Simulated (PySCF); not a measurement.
Single-point calculation of SiH$_{3}$F

- system: SiH$_{3}$F, multiplicity 3
- method: RPA/STO-3G, UHF (PySCF 2.14.0)

The geometry is that of the parent species in another charge or spin state. The geometry comes from this level: PBE0-D4/def2-TZVP.

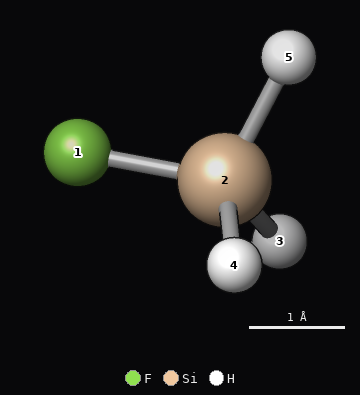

Fig. 1: The structure (ball-and-stick view, seen at a tilt; atoms are numbered from 1 in the order of the input).

### Summary

- outcome: converged
- total energy: −385.086978 hartree
- SCF energy: −385.018797 hartree
- correlation energy: −0.068181 hartree
- basis functions: 17
- ⟨S²⟩: 2.002
- hardware: 1 thread of Arm Neoverse N1, 24 GiB of memory available, shared host
- wall time: 1.1 s
- peak memory: 0.12 GiB

### The input (job.py)
```python
from pyscf import gto, scf
from pyscf.gw.urpa import URPA

molecule = gto.M(
    atom=[
    ('F', (-1.274600, 0.162800, 0.858000)),
    ('Si', (0.043300, -0.019300, -0.030700)),
    ('H', (-0.367800, -0.192600, -1.443700)),
    ('H', (0.768600, -1.217900, 0.451600)),
    ('H', (0.880500, 1.193400, 0.123400)),
],
    charge=0,
    spin=2,
    max_memory=1860,
    verbose=3,
    basis='sto-3g',
)

myscf = scf.UHF(molecule)
myscf.conv_tol = 1e-10
myscf.kernel()
if not myscf.converged:
    myscf = myscf.newton().run(myscf.mo_coeff, myscf.mo_occ)

rpa = URPA(myscf, frozen=6)
rpa.kernel()
e_exx = myscf.e_tot
e_tot = e_exx + rpa.e_corr
print('E(%s) = %.9f' % ('RPA', e_tot))
```

Command:
```bash
OMP_NUM_THREADS=1 python job.py
```

### Log
```
WARN: HOMO 0.283843228919949 >= LUMO -0.376679934661031

WARN: HOMO 0.189725424149708 >= LUMO 0.00434830380209839

WARN: HOMO 0.113375214303593 >= LUMO 0.00665660109898181

converged SCF energy = -385.018797428034  <S^2> = 2.001639  2S+1 = 3.0010925
E(URPA) = -384.935284401795  E_corr = -0.0681808829066178  E_hf = -384.867103518888
E(RPA) = -385.086978311
```
